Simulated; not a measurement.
Molecular dynamics of GeH$_{3}$O$_{3}$F$_{2}$ (part 1 of 4)

System: GeH$_{3}$O$_{3}$F$_{2}$, multiplicity 2.
Method: UHF/def2-SVP.

It belongs to a series of runs on one base structure; here: dynamics from the highest image of the converged band. Figures and captions count atoms from 1; the log counts them from 0 in places.

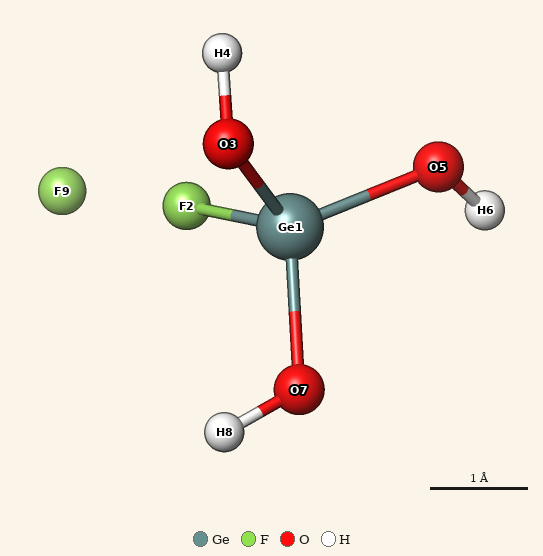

**Figure 1.** The structure as given in the input (ball-and-stick view, seen at a tilt; atoms are numbered from 1 in the order of the input). Sticks mark near contacts. Bond lengths as drawn: F–Ge 1.71 Å, Ge–O 1.72 Å and H–O 0.95 Å.

### Input
```yaml
crystal:
  periodic: [false, false, false]
  atoms:
    - { symbol: Ge, position_ang: [-0.109533, -0.229944, -0.142501] }
    - { symbol: F, position_ang: [0.070594, -0.136298, 1.559328] }
    - { symbol: O, position_ang: [1.418105, -0.666529, -0.809438] }
    - { symbol: H, position_ang: [2.139323, -0.062967, -0.71142] }
    - { symbol: O, position_ang: [-0.613499, 1.317255, -0.708915] }
    - { symbol: H, position_ang: [-1.47611, 1.622383, -0.470374] }
    - { symbol: O, position_ang: [-1.299984, -1.427567, -0.485081] }
    - { symbol: H, position_ang: [-1.111008, -2.326247, -0.259758] }
    - { symbol: F, position_ang: [-0.11049, 0.261412, 4.225061] }
magnetization:
  spin_polarized: true
  initial_magnetization: 1
basis:
  gaussian: { orbitals: def2-SVP }
hamiltonian:
  xc: hf
md:
  timestep: 0.5
  n_steps: 200
  ensemble: nve
  temperature: 300.0
  initial_velocities: maxwell_boltzmann
  seed: 7682
```

Launch command:
```bash
dft run input.yaml --threads 4 --pin off --max-ram 5120MiB --backend cpu --events-out ev --progress --plain --runs-dir out
```

### Output
```
Engine: dft, aarch64-unknown-linux-gnu
Functional definition: HF
  exchange = exact_x
  correlation = 0
1194 factors; integrals over basis functions are off by at most 2.1e-4 eV
mean field evaluation 1: about -68012.3864 eV, gradient 4.3e1 eV
mean field evaluation 2: about -68012.3892 eV, gradient 4.3e1 eV
mean field evaluation 4: about -68027.8753 eV, gradient 1.8e1 eV
mean field evaluation 8: about -68029.1195 eV, gradient 2.0e-1 eV
mean field evaluation 16: about -68029.1198 eV, gradient 3.8e-2 eV
mean field evaluation 32: about -68029.1800 eV, gradient 8.1e-6 eV
mean field evaluation 64: about -68029.1146 eV, gradient 5.3e-2 eV
mean field evaluation 96: about -68029.1124 eV, gradient 4.4e-1 eV
mean field evaluation 128: about -68016.6335 eV, gradient 2.0e1 eV
mean field evaluation 160: about -68019.4397 eV, gradient 1.3e1 eV
mean field evaluation 192: about -68029.1246 eV, gradient 5.2e-2 eV
mean field -68029.18003009 eV, -2500.0262542714 hartree, gradient 8.1e-6 eV, S^2 0.752434; 3 other end points of the search recorded, 0 dependent functions left out
the calculation of the forces begins
reference -68029.18003009 eV, -2500.0262542714 hartree; 39, 38 occupied and 78, 79 virtual orbitals, 1194 factors
md step     0: t =     0.00 fs  T =   300.0 K  F+E_penalty+E_count = -68029.18003009 eV  E_kin = 0.271446 eV  conserved = -68028.90858409 eV  (345 SCF iters)
these checks for a lower state are left out or cut short: starts, cluster_reference, orbital_swaps, neighbouring_geometries, increment
1194 factors; integrals over basis functions are off by at most 2.1e-4 eV
mean field -68029.17589744 eV, -2500.0261023994 hartree, gradient 1.6e-6 eV, S^2 0.752434; 0 other end points of the search recorded, 0 dependent functions left out
the calculation of the forces begins
reference -68029.17589744 eV, -2500.0261023994 hartree; 39, 38 occupied and 78, 79 virtual orbitals, 1194 factors
md step     1: t =     0.50 fs  T =   295.6 K  F+E_penalty+E_count = -68029.17589744 eV  E_kin = 0.267469 eV  conserved = -68028.90842887 eV  (62 SCF iters)
[... from here on the SCF iterations and repeated set-up lines of each step are left out, up to the last step ...]
md step     2: t =     1.00 fs  T =   284.7 K  F+E_penalty+E_count = -68029.16574399 eV  E_kin = 0.257645 eV  conserved = -68028.90809900 eV  (62 SCF iters)
md step     3: t =     1.50 fs  T =   272.8 K  F+E_penalty+E_count = -68029.15464071 eV  E_kin = 0.246860 eV  conserved = -68028.90778120 eV  (62 SCF iters)
md step     4: t =     2.00 fs  T =   265.1 K  F+E_penalty+E_count = -68029.14753831 eV  E_kin = 0.239910 eV  conserved = -68028.90762851 eV  (62 SCF iters)
md step     5: t =     2.50 fs  T =   264.3 K  F+E_penalty+E_count = -68029.14683171 eV  E_kin = 0.239124 eV  conserved = -68028.90770790 eV  (56 SCF iters)
md step     6: t =     3.00 fs  T =   268.9 K  F+E_penalty+E_count = -68029.15127994 eV  E_kin = 0.243296 eV  conserved = -68028.90798368 eV  (62 SCF iters)
md step     7: t =     3.50 fs  T =   274.4 K  F+E_penalty+E_count = -68029.15658624 eV  E_kin = 0.248261 eV  conserved = -68028.90832503 eV  (62 SCF iters)
md step     8: t =     4.00 fs  T =   275.1 K  F+E_penalty+E_count = -68029.15749317 eV  E_kin = 0.248948 eV  conserved = -68028.90854557 eV  (62 SCF iters)
md step     9: t =     4.50 fs  T =   267.7 K  F+E_penalty+E_count = -68029.15069607 eV  E_kin = 0.242205 eV  conserved = -68028.90849060 eV  (62 SCF iters)
md step    10: t =     5.00 fs  T =   253.1 K  F+E_penalty+E_count = -68029.13716459 eV  E_kin = 0.229011 eV  conserved = -68028.90815328 eV  (62 SCF iters)
md step    11: t =     5.50 fs  T =   237.0 K  F+E_penalty+E_count = -68029.12213163 eV  E_kin = 0.214401 eV  conserved = -68028.90773088 eV  (62 SCF iters)
md step    12: t =     6.00 fs  T =   226.0 K  F+E_penalty+E_count = -68029.11203135 eV  E_kin = 0.204514 eV  conserved = -68028.90751731 eV  (62 SCF iters)
md step    13: t =     6.50 fs  T =   223.7 K  F+E_penalty+E_count = -68029.11009478 eV  E_kin = 0.202426 eV  conserved = -68028.90766853 eV  (62 SCF iters)
md step    14: t =     7.00 fs  T =   227.6 K  F+E_penalty+E_count = -68029.11404191 eV  E_kin = 0.205979 eV  conserved = -68028.90806294 eV  (62 SCF iters)
md step    15: t =     7.50 fs  T =   231.5 K  F+E_penalty+E_count = -68029.11787330 eV  E_kin = 0.209461 eV  conserved = -68028.90841197 eV  (56 SCF iters)
md step    16: t =     8.00 fs  T =   229.5 K  F+E_penalty+E_count = -68029.11618086 eV  E_kin = 0.207684 eV  conserved = -68028.90849646 eV  (62 SCF iters)
md step    17: t =     8.50 fs  T =   220.2 K  F+E_penalty+E_count = -68029.10752710 eV  E_kin = 0.199230 eV  conserved = -68028.90829742 eV  (62 SCF iters)
md step    18: t =     9.00 fs  T =   206.6 K  F+E_penalty+E_count = -68029.09485543 eV  E_kin = 0.186899 eV  conserved = -68028.90795627 eV  (62 SCF iters)
md step    19: t =     9.50 fs  T =   194.2 K  F+E_penalty+E_count = -68029.08339086 eV  E_kin = 0.175731 eV  conserved = -68028.90766033 eV  (62 SCF iters)
md step    20: t =    10.00 fs  T =   188.1 K  F+E_penalty+E_count = -68029.07772675 eV  E_kin = 0.170177 eV  conserved = -68028.90755016 eV  (84 SCF iters)
md step    21: t =    10.50 fs  T =   190.0 K  F+E_penalty+E_count = -68029.07958507 eV  E_kin = 0.171911 eV  conserved = -68028.90767394 eV  (84 SCF iters)
md step    22: t =    11.00 fs  T =   197.9 K  F+E_penalty+E_count = -68029.08703738 eV  E_kin = 0.179061 eV  conserved = -68028.90797650 eV  (62 SCF iters)
md step    23: t =    11.50 fs  T =   206.8 K  F+E_penalty+E_count = -68029.09539474 eV  E_kin = 0.187082 eV  conserved = -68028.90831284 eV  (89 SCF iters)
md step    24: t =    12.00 fs  T =   211.1 K  F+E_penalty+E_count = -68029.09951628 eV  E_kin = 0.191020 eV  conserved = -68028.90849655 eV  (49 SCF iters)
md step    25: t =    12.50 fs  T =   208.1 K  F+E_penalty+E_count = -68029.09670327 eV  E_kin = 0.188309 eV  conserved = -68028.90839435 eV  (61 SCF iters)
md step    26: t =    13.00 fs  T =   199.6 K  F+E_penalty+E_count = -68029.08866971 eV  E_kin = 0.180633 eV  conserved = -68028.90803706 eV  (61 SCF iters)
md step    27: t =    13.50 fs  T =   191.5 K  F+E_penalty+E_count = -68029.08095287 eV  E_kin = 0.173303 eV  conserved = -68028.90765025 eV  (60 SCF iters)
md step    28: t =    14.00 fs  T =   190.0 K  F+E_penalty+E_count = -68029.07943946 eV  E_kin = 0.171923 eV  conserved = -68028.90751659 eV  (83 SCF iters)
md step    29: t =    14.50 fs  T =   197.2 K  F+E_penalty+E_count = -68029.08614272 eV  E_kin = 0.178399 eV  conserved = -68028.90774345 eV  (84 SCF iters)
md step    30: t =    15.00 fs  T =   209.4 K  F+E_penalty+E_count = -68029.09762063 eV  E_kin = 0.189456 eV  conserved = -68028.90816450 eV  (61 SCF iters)
md step    31: t =    15.50 fs  T =   219.9 K  F+E_penalty+E_count = -68029.10743996 eV  E_kin = 0.198953 eV  conserved = -68028.90848732 eV  (62 SCF iters)
md step    32: t =    16.00 fs  T =   223.3 K  F+E_penalty+E_count = -68029.11056477 eV  E_kin = 0.202040 eV  conserved = -68028.90852509 eV  (62 SCF iters)
md step    33: t =    16.50 fs  T =   218.8 K  F+E_penalty+E_count = -68029.10626901 eV  E_kin = 0.197974 eV  conserved = -68028.90829465 eV  (62 SCF iters)
md step    34: t =    17.00 fs  T =   210.0 K  F+E_penalty+E_count = -68029.09799458 eV  E_kin = 0.190040 eV  conserved = -68028.90795487 eV  (62 SCF iters)
md step    35: t =    17.50 fs  T =   202.6 K  F+E_penalty+E_count = -68029.09096423 eV  E_kin = 0.183274 eV  conserved = -68028.90768985 eV  (62 SCF iters)
md step    36: t =    18.00 fs  T =   200.8 K  F+E_penalty+E_count = -68029.08930182 eV  E_kin = 0.181677 eV  conserved = -68028.90762446 eV  (62 SCF iters)
md step    37: t =    18.50 fs  T =   205.8 K  F+E_penalty+E_count = -68029.09403045 eV  E_kin = 0.186243 eV  conserved = -68028.90778758 eV  (62 SCF iters)
md step    38: t =    19.00 fs  T =   215.0 K  F+E_penalty+E_count = -68029.10260141 eV  E_kin = 0.194495 eV  conserved = -68028.90810644 eV  (62 SCF iters)
md step    39: t =    19.50 fs  T =   222.8 K  F+E_penalty+E_count = -68029.11006332 eV  E_kin = 0.201637 eV  conserved = -68028.90842630 eV  (61 SCF iters)
md step    40: t =    20.00 fs  T =   224.3 K  F+E_penalty+E_count = -68029.11152379 eV  E_kin = 0.202959 eV  conserved = -68028.90856454 eV  (61 SCF iters)
md step    41: t =    20.50 fs  T =   217.2 K  F+E_penalty+E_count = -68029.10497037 eV  E_kin = 0.196560 eV  conserved = -68028.90841013 eV  (61 SCF iters)
md step    42: t =    21.00 fs  T =   204.3 K  F+E_penalty+E_count = -68029.09289137 eV  E_kin = 0.184865 eV  conserved = -68028.90802646 eV  (60 SCF iters)
md step    43: t =    21.50 fs  T =   191.8 K  F+E_penalty+E_count = -68029.08119917 eV  E_kin = 0.173541 eV  conserved = -68028.90765826 eV  (61 SCF iters)
md step    44: t =    22.00 fs  T =   185.6 K  F+E_penalty+E_count = -68029.07548839 eV  E_kin = 0.167917 eV  conserved = -68028.90757163 eV  (63 SCF iters)
md step    45: t =    22.50 fs  T =   187.0 K  F+E_penalty+E_count = -68029.07706997 eV  E_kin = 0.169239 eV  conserved = -68028.90783064 eV  (89 SCF iters)
md step    46: t =    23.00 fs  T =   192.1 K  F+E_penalty+E_count = -68029.08202728 eV  E_kin = 0.173790 eV  conserved = -68028.90823738 eV  (62 SCF iters)
md step    47: t =    23.50 fs  T =   194.1 K  F+E_penalty+E_count = -68029.08414538 eV  E_kin = 0.175639 eV  conserved = -68028.90850628 eV  (62 SCF iters)
md step    48: t =    24.00 fs  T =   188.7 K  F+E_penalty+E_count = -68029.07920875 eV  E_kin = 0.170726 eV  conserved = -68028.90848312 eV  (62 SCF iters)
md step    49: t =    24.50 fs  T =   176.0 K  F+E_penalty+E_count = -68029.06742979 eV  E_kin = 0.159215 eV  conserved = -68028.90821445 eV  (62 SCF iters)
md step    50: t =    25.00 fs  T =   160.2 K  F+E_penalty+E_count = -68029.05285153 eV  E_kin = 0.144982 eV  conserved = -68028.90786918 eV  (62 SCF iters)
md step    51: t =    25.50 fs  T =   147.2 K  F+E_penalty+E_count = -68029.04079038 eV  E_kin = 0.133166 eV  conserved = -68028.90762446 eV  (89 SCF iters)
md step    52: t =    26.00 fs  T =   140.9 K  F+E_penalty+E_count = -68029.03505500 eV  E_kin = 0.127465 eV  conserved = -68028.90759011 eV  (63 SCF iters)
md step    53: t =    26.50 fs  T =   141.9 K  F+E_penalty+E_count = -68029.03618463 eV  E_kin = 0.128406 eV  conserved = -68028.90777832 eV  (63 SCF iters)
md step    54: t =    27.00 fs  T =   147.2 K  F+E_penalty+E_count = -68029.04125127 eV  E_kin = 0.133149 eV  conserved = -68028.90810183 eV  (63 SCF iters)
md step    55: t =    27.50 fs  T =   151.3 K  F+E_penalty+E_count = -68029.04526236 eV  E_kin = 0.136865 eV  conserved = -68028.90839750 eV  (63 SCF iters)
md step    56: t =    28.00 fs  T =   149.5 K  F+E_penalty+E_count = -68029.04374239 eV  E_kin = 0.135255 eV  conserved = -68028.90848778 eV  (61 SCF iters)
md step    57: t =    28.50 fs  T =   140.6 K  F+E_penalty+E_count = -68029.03545831 eV  E_kin = 0.127174 eV  conserved = -68028.90828428 eV  (62 SCF iters)
md step    58: t =    29.00 fs  T =   128.0 K  F+E_penalty+E_count = -68029.02367573 eV  E_kin = 0.115793 eV  conserved = -68028.90788296 eV  (63 SCF iters)
md step    59: t =    29.50 fs  T =   118.3 K  F+E_penalty+E_count = -68029.01458445 eV  E_kin = 0.107038 eV  conserved = -68028.90754695 eV  (63 SCF iters)
md step    60: t =    30.00 fs  T =   116.9 K  F+E_penalty+E_count = -68029.01329341 eV  E_kin = 0.105770 eV  conserved = -68028.90752378 eV  (90 SCF iters)
md step    61: t =    30.50 fs  T =   124.1 K  F+E_penalty+E_count = -68029.02014996 eV  E_kin = 0.112317 eV  conserved = -68028.90783280 eV  (83 SCF iters)
md step    62: t =    31.00 fs  T =   135.1 K  F+E_penalty+E_count = -68029.03045786 eV  E_kin = 0.122212 eV  conserved = -68028.90824571 eV  (89 SCF iters)
md step    63: t =    31.50 fs  T =   143.0 K  F+E_penalty+E_count = -68029.03786834 eV  E_kin = 0.129384 eV  conserved = -68028.90848469 eV  (62 SCF iters)
md step    64: t =    32.00 fs  T =   143.9 K  F+E_penalty+E_count = -68029.03858535 eV  E_kin = 0.130159 eV  conserved = -68028.90842634 eV  (62 SCF iters)
md step    65: t =    32.50 fs  T =   138.4 K  F+E_penalty+E_count = -68029.03334428 eV  E_kin = 0.125201 eV  conserved = -68028.90814283 eV  (62 SCF iters)
md step    66: t =    33.00 fs  T =   131.1 K  F+E_penalty+E_count = -68029.02641771 eV  E_kin = 0.118607 eV  conserved = -68028.90781052 eV  (88 SCF iters)
md step    67: t =    33.50 fs  T =   127.5 K  F+E_penalty+E_count = -68029.02292552 eV  E_kin = 0.115326 eV  conserved = -68028.90759960 eV  (88 SCF iters)
md step    68: t =    34.00 fs  T =   131.0 K  F+E_penalty+E_count = -68029.02615039 eV  E_kin = 0.118544 eV  conserved = -68028.90760642 eV  (90 SCF iters)
md step    69: t =    34.50 fs  T =   141.6 K  F+E_penalty+E_count = -68029.03598564 eV  E_kin = 0.128157 eV  conserved = -68028.90782876 eV  (62 SCF iters)
md step    70: t =    35.00 fs  T =   155.6 K  F+E_penalty+E_count = -68029.04896877 eV  E_kin = 0.140802 eV  conserved = -68028.90816709 eV  (63 SCF iters)
md step    71: t =    35.50 fs  T =   167.4 K  F+E_penalty+E_count = -68029.05987741 eV  E_kin = 0.151425 eV  conserved = -68028.90845231 eV  (63 SCF iters)
md step    72: t =    36.00 fs  T =   172.3 K  F+E_penalty+E_count = -68029.06439563 eV  E_kin = 0.155883 eV  conserved = -68028.90851304 eV  (61 SCF iters)
md step    73: t =    36.50 fs  T =   169.6 K  F+E_penalty+E_count = -68029.06173004 eV  E_kin = 0.153448 eV  conserved = -68028.90828168 eV  (62 SCF iters)
md step    74: t =    37.00 fs  T =   163.2 K  F+E_penalty+E_count = -68029.05554076 eV  E_kin = 0.147660 eV  conserved = -68028.90788054 eV  (86 SCF iters)
md step    75: t =    37.50 fs  T =   159.6 K  F+E_penalty+E_count = -68029.05198518 eV  E_kin = 0.144404 eV  conserved = -68028.90758101 eV  (87 SCF iters)
md step    76: t =    38.00 fs  T =   163.6 K  F+E_penalty+E_count = -68029.05560556 eV  E_kin = 0.147998 eV  conserved = -68028.90760777 eV  (88 SCF iters)
md step    77: t =    38.50 fs  T =   174.7 K  F+E_penalty+E_count = -68029.06599437 eV  E_kin = 0.158051 eV  conserved = -68028.90794323 eV  (87 SCF iters)
md step    78: t =    39.00 fs  T =   187.6 K  F+E_penalty+E_count = -68029.07805676 eV  E_kin = 0.169715 eV  conserved = -68028.90834170 eV  (88 SCF iters)
md step    79: t =    39.50 fs  T =   195.8 K  F+E_penalty+E_count = -68029.08566211 eV  E_kin = 0.177122 eV  conserved = -68028.90853967 eV  (62 SCF iters)
md step    80: t =    40.00 fs  T =   195.8 K  F+E_penalty+E_count = -68029.08564563 eV  E_kin = 0.177204 eV  conserved = -68028.90844171 eV  (61 SCF iters)
md step    81: t =    40.50 fs  T =   189.2 K  F+E_penalty+E_count = -68029.07936609 eV  E_kin = 0.171227 eV  conserved = -68028.90813955 eV  (87 SCF iters)
md step    82: t =    41.00 fs  T =   180.8 K  F+E_penalty+E_count = -68029.07140138 eV  E_kin = 0.163588 eV  conserved = -68028.90781362 eV  (88 SCF iters)
md step    83: t =    41.50 fs  T =   175.9 K  F+E_penalty+E_count = -68029.06678436 eV  E_kin = 0.159158 eV  conserved = -68028.90762621 eV  (88 SCF iters)
md step    84: t =    42.00 fs  T =   177.7 K  F+E_penalty+E_count = -68029.06843350 eV  E_kin = 0.160773 eV  conserved = -68028.90766096 eV  (89 SCF iters)
md step    85: t =    42.50 fs  T =   185.6 K  F+E_penalty+E_count = -68029.07580840 eV  E_kin = 0.167907 eV  conserved = -68028.90790129 eV  (87 SCF iters)
md step    86: t =    43.00 fs  T =   195.6 K  F+E_penalty+E_count = -68029.08517701 eV  E_kin = 0.176942 eV  conserved = -68028.90823547 eV  (86 SCF iters)
md step    87: t =    43.50 fs  T =   202.2 K  F+E_penalty+E_count = -68029.09140609 eV  E_kin = 0.182917 eV  conserved = -68028.90848947 eV  (86 SCF iters)
md step    88: t =    44.00 fs  T =   201.4 K  F+E_penalty+E_count = -68029.09069482 eV  E_kin = 0.182194 eV  conserved = -68028.90850115 eV  (86 SCF iters)
md step    89: t =    44.50 fs  T =   193.2 K  F+E_penalty+E_count = -68029.08303220 eV  E_kin = 0.174804 eV  conserved = -68028.90822775 eV  (86 SCF iters)
md step    90: t =    45.00 fs  T =   182.3 K  F+E_penalty+E_count = -68029.07273906 eV  E_kin = 0.164920 eV  conserved = -68028.90781872 eV  (86 SCF iters)
md step    91: t =    45.50 fs  T =   175.2 K  F+E_penalty+E_count = -68029.06610216 eV  E_kin = 0.158550 eV  conserved = -68028.90755174 eV  (92 SCF iters)
md step    92: t =    46.00 fs  T =   176.3 K  F+E_penalty+E_count = -68029.06717655 eV  E_kin = 0.159551 eV  conserved = -68028.90762556 eV  (88 SCF iters)
md step    93: t =    46.50 fs  T =   184.4 K  F+E_penalty+E_count = -68029.07484022 eV  E_kin = 0.166855 eV  conserved = -68028.90798487 eV  (87 SCF iters)
md step    94: t =    47.00 fs  T =   193.7 K  F+E_penalty+E_count = -68029.08362251 eV  E_kin = 0.175256 eV  conserved = -68028.90836665 eV  (290 SCF iters)
md step    95: t =    47.50 fs  T =   197.9 K  F+E_penalty+E_count = -68029.08762443 eV  E_kin = 0.179103 eV  conserved = -68028.90852183 eV  (86 SCF iters)
md step    96: t =    48.00 fs  T =   194.4 K  F+E_penalty+E_count = -68029.08432320 eV  E_kin = 0.175940 eV  conserved = -68028.90838316 eV  (86 SCF iters)
md step    97: t =    48.50 fs  T =   185.3 K  F+E_penalty+E_count = -68029.07570882 eV  E_kin = 0.167646 eV  conserved = -68028.90806293 eV  (92 SCF iters)
md step    98: t =    49.00 fs  T =   175.6 K  F+E_penalty+E_count = -68029.06665295 eV  E_kin = 0.158907 eV  conserved = -68028.90774631 eV  (93 SCF iters)
md step    99: t =    49.50 fs  T =   170.7 K  F+E_penalty+E_count = -68029.06205462 eV  E_kin = 0.154467 eV  conserved = -68028.90758793 eV  (93 SCF iters)
md step   100: t =    50.00 fs  T =   173.2 K  F+E_penalty+E_count = -68029.06438621 eV  E_kin = 0.156730 eV  conserved = -68028.90765634 eV  (92 SCF iters)
md step   101: t =    50.50 fs  T =   182.0 K  F+E_penalty+E_count = -68029.07258457 eV  E_kin = 0.164667 eV  conserved = -68028.90791801 eV  (92 SCF iters)
md step   102: t =    51.00 fs  T =   192.7 K  F+E_penalty+E_count = -68029.08258506 eV  E_kin = 0.174337 eV  conserved = -68028.90824787 eV  (67 SCF iters)
md step   103: t =    51.50 fs  T =   199.9 K  F+E_penalty+E_count = -68029.08931524 eV  E_kin = 0.180846 eV  conserved = -68028.90846963 eV  (66 SCF iters)
md step   104: t =    52.00 fs  T =   200.1 K  F+E_penalty+E_count = -68029.08945026 eV  E_kin = 0.181013 eV  conserved = -68028.90843680 eV  (66 SCF iters)
```

The run behind this (9 atoms in its input) took 7.6 min of wall time on 4 threads of Arm Neoverse V2, with a peak memory of 0.44 GiB. The host was shared, and the program was a development build.
